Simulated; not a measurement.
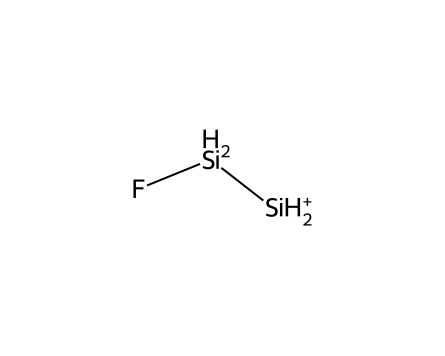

The picture comes from a calculation with the program.

Skeletal drawing of a molecule. Charge +1, singlet.

Q: Give its SMILES.

A: F[SiH2][SiH2+]

Q: What is the molecular formula?

A: FH4Si2, charge +1.

Q: An optimisation with PBE0-D4/def2-TZVP gave a structure of which point group?

A: Cs.

Cost: the PBE0-D4/def2-TZVP relaxation behind this (7 atoms in its input) needed 14 s on 2 threads of Arm Neoverse V2. The host was shared, so the time is rough. The program was a development build.
